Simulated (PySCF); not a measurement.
## Run report: C2H6Cl2Ge, geometry relaxation

C2H6Cl2Ge, computed with PBE0-D3(BJ)/def2-SVP geometry optimisation, gas phase (PySCF 2.14.0).

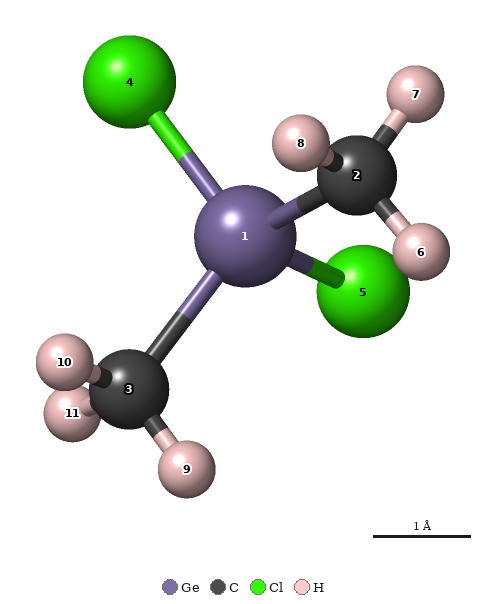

Figure 1. The starting structure (ball-and-stick view, seen at an oblique angle; atoms are numbered from 1 in the order of the input). Sticks mark near contacts. Bond lengths as drawn: Cl–Ge 2.12 to 2.14 Å, C–Ge 1.97 to 2.04 Å and C–H 1.06 to 1.10 Å.

**The input**
```
{"job": {"xc": "PBE0", "basis": "def2-SVP", "d3": "d3bj", "grid": 2, "kind": "geom", "shake": 0.01}, "charge": 0, "multiplicity": 1}
Ge     0.260776     0.305168     0.493905
C      1.322167    -1.027359    -0.500821
C     -1.658992     0.591947    -0.144696
Cl     0.223336    -0.221930     2.544285
Cl     1.246326     2.200252     0.378394
H      1.403224    -0.741794    -1.547585
H      2.335404    -1.076057    -0.072510
H      0.879856    -1.995784    -0.428987
H     -1.647182     0.928726    -1.150848
H     -2.196495    -0.337232    -0.044387
H     -2.135732     1.345564     0.483550
```

The first line tells a small driver script what to run in PySCF; the rest is the geometry in Å.

Command:
```bash
OMP_NUM_THREADS=1 python <driver script> task.json out
```

**What the program printed**
```
step   0  E = -3076.07491368  max force = 0.034002
step   1  E = -3076.07570784  max force = 0.029346
step   2  E = -3076.08109234  max force = 0.007156
step   3  E = -3076.08186370  max force = 0.002791
step   4  E = -3076.08192512  max force = 0.000743
step   5  E = -3076.08193827  max force = 0.000255
optimisation converged
```

**Trajectory as extended XYZ (Å, eV, eV/Å), 6 frames, from step=0 to step=5**
```
11
Properties=species:S:1:pos:R:3:forces:R:3 step=0 energy=-83704.26190
Ge    0.2608    0.3052    0.4939   -1.2871  -0.2803  -1.5254
C     1.3222   -1.0274   -0.5008    0.3571   1.2623   0.5933
C    -1.6590    0.5919   -0.1447    1.7485  -0.2070   1.6592
Cl    0.2233   -0.2219    2.5443   -0.0276  -0.2572   0.7576
Cl    1.2463    2.2003    0.3784    0.2468   0.3813  -0.0691
H     1.4032   -0.7418   -1.5476   -0.0310   0.1723  -0.3647
H     2.3354   -1.0761   -0.0725   -0.0726   0.0723   0.0178
H     0.8799   -1.9958   -0.4290   -0.5982  -1.0503   0.1175
H    -1.6472    0.9287   -1.1508    0.0416   0.3719  -1.3766
H    -2.1965   -0.3372   -0.0444   -0.3638  -0.6666  -0.0195
H    -2.1357    1.3456    0.4835   -0.0137   0.2013   0.2100
11
Properties=species:S:1:pos:R:3:forces:R:3 step=1 energy=-83704.28351
Ge   -0.1894    0.4146    0.3586    1.5090   0.3081   1.2134
C     1.6218   -0.2659    0.3880   -0.2683  -0.6061  -0.7955
C    -1.3976   -0.3031   -0.9038   -1.0662   0.2362  -0.3001
Cl   -0.8749    0.0829    2.4056   -0.2348   0.0538  -0.3122
Cl    0.0651    2.5610    0.1285   -0.3169  -0.0879  -0.1102
H     2.0396   -0.0799   -0.6156    0.1387  -0.0160   0.0933
H     2.3018    0.1260    1.1471   -0.1700   0.2453   0.2059
H     1.5229   -1.3586    0.5066    0.1891   0.0378   0.0587
H    -1.1244   -0.0929   -1.9477    0.1570   0.0338   0.0872
H    -1.6124   -1.3737   -0.7795    0.1746   0.0251   0.1385
H    -2.3196    0.2616   -0.6753   -0.1121  -0.2302  -0.2791
11
Properties=species:S:1:pos:R:3:forces:R:3 step=2 energy=-83704.43003
Ge   -0.1490    0.4263    0.3935    0.1563  -0.1147   0.0742
C     1.6459   -0.2974    0.3646   -0.0767  -0.2753  -0.3366
C    -1.4264   -0.2793   -0.8943   -0.2488   0.3680   0.2354
Cl   -0.9192    0.0966    2.4000   -0.0436   0.0347  -0.1661
Cl    0.0193    2.5716    0.1250   -0.0890  -0.0691  -0.0219
H     2.0935   -0.1066   -0.6241    0.0095   0.0449   0.0695
H     2.2869    0.1299    1.1438   -0.0687   0.0985   0.0748
H     1.5830   -1.3892    0.5021    0.0279   0.0606   0.0567
H    -1.1185   -0.0723   -1.9282    0.1405  -0.0338   0.0132
H    -1.6029   -1.3535   -0.7528    0.1391  -0.0544   0.0345
H    -2.3796    0.2460   -0.7171    0.0535  -0.0594  -0.0336
11
Properties=species:S:1:pos:R:3:forces:R:3 step=3 energy=-83704.45102
Ge   -0.1408    0.4220    0.3967   -0.0143   0.0019   0.0309
C     1.6407   -0.3184    0.3403    0.0409  -0.0431  -0.0217
C    -1.4218   -0.2579   -0.8710   -0.1435   0.0457  -0.0166
Cl   -0.9526    0.0981    2.3778    0.0185   0.0070   0.0143
Cl   -0.0140    2.5632    0.1118    0.0335   0.0279   0.0123
H     2.1006   -0.1173   -0.6384   -0.0088   0.0406   0.0185
H     2.2534    0.1338    1.1316    0.0157  -0.0076  -0.0095
H     1.5945   -1.4069    0.4935   -0.0136   0.0217   0.0354
H    -1.0797   -0.0574   -1.8958    0.0217  -0.0570  -0.0192
H    -1.5628   -1.3369   -0.7184    0.0286  -0.0287  -0.0480
H    -2.3846    0.2495   -0.7155    0.0213  -0.0084   0.0036
11
Properties=species:S:1:pos:R:3:forces:R:3 step=4 energy=-83704.45269
Ge   -0.1419    0.4223    0.3976   -0.0382  -0.0174  -0.0174
C     1.6412   -0.3177    0.3413    0.0104  -0.0197  -0.0115
C    -1.4277   -0.2588   -0.8741   -0.0316   0.0346   0.0218
Cl   -0.9455    0.1002    2.3824    0.0052   0.0039   0.0060
Cl   -0.0040    2.5646    0.1180    0.0167   0.0090   0.0049
H     2.0993   -0.1125   -0.6370   -0.0008   0.0150   0.0036
H     2.2554    0.1345    1.1315    0.0014   0.0022  -0.0024
H     1.5941   -1.4053    0.4977   -0.0019   0.0051   0.0136
H    -1.0824   -0.0637   -1.8994    0.0146  -0.0226  -0.0038
H    -1.5651   -1.3393   -0.7256    0.0186  -0.0079  -0.0161
H    -2.3905    0.2477   -0.7198    0.0056  -0.0021   0.0012
11
Properties=species:S:1:pos:R:3:forces:R:3 step=5 energy=-83704.45305
Ge   -0.1441    0.4220    0.3978   -0.0131  -0.0074  -0.0085
C     1.6397   -0.3181    0.3403   -0.0043  -0.0010  -0.0002
C    -1.4301   -0.2583   -0.8744    0.0055   0.0078   0.0088
Cl   -0.9424    0.1015    2.3851   -0.0014   0.0017   0.0014
Cl    0.0026    2.5648    0.1219    0.0066  -0.0003   0.0010
H     2.0970   -0.1101   -0.6376    0.0006  -0.0015  -0.0013
H     2.2534    0.1359    1.1298   -0.0021   0.0038   0.0001
H     1.5937   -1.4051    0.4995    0.0033  -0.0011  -0.0004
H    -1.0801   -0.0671   -1.8990    0.0033  -0.0003   0.0009
H    -1.5629   -1.3399   -0.7280    0.0033   0.0001   0.0011
H    -2.3938    0.2464   -0.7228   -0.0015  -0.0018  -0.0030
```

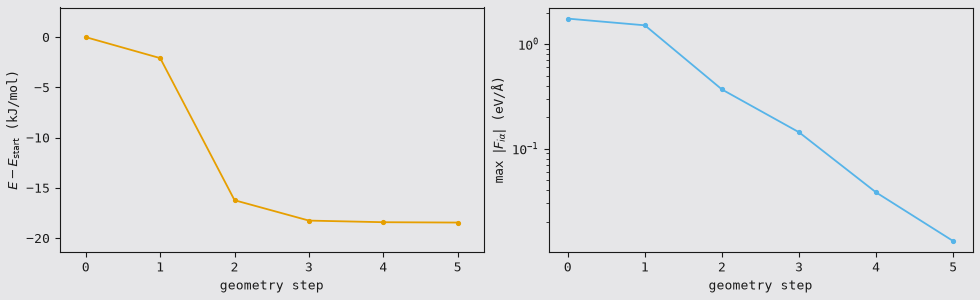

Figure 2. Progress of the relaxation, step by step (steps are counted from 0).

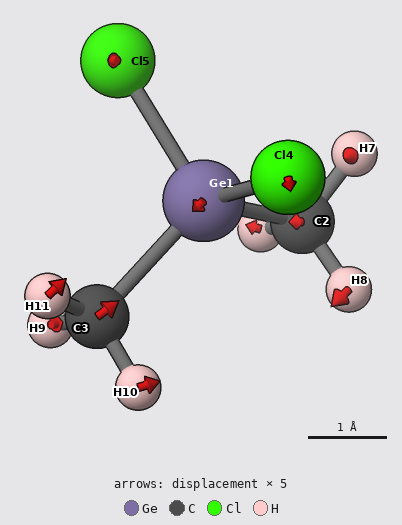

Figure 3. The starting structure with the displacements as red arrows, magnified 5 times (ball-and-stick view, seen at a tilt). The two geometries are laid on each other by the best rigid fit. After 5 geometry steps the energy has fallen by 18.4 kJ/mol. The largest force component goes from 1.7 to 0.013 eV/Å. The largest moves after the best rigid fit, 0.074 Å, are those of C3 and H8. By element the largest moves are C 0.074 Å, H 0.074 Å, Ge 0.046 Å, Cl 0.042 Å. Among the contacts that change: Ge1–C3 2.043 → 1.933 Å, Ge1–Cl4 2.117 → 2.165 Å, Ge1–C2 1.973 → 1.932 Å, C3–H9 1.061 → 1.099 Å. Among the angles that change: H9–C3–H10 111.6° → 109.5°. (Atoms are counted from 1 in the order of the input.)

**Key numbers**

- outcome: converged
- total energy: −3076.081938 hartree
- dipole moment: 3.14 D
- point group: C2v
- hardware: 1 CPU thread, shared host
- wall time: 53 s
- peak memory: 0.67 GiB

Hardware used: one thread of Arm Neoverse V1. The machine was shared with other jobs.
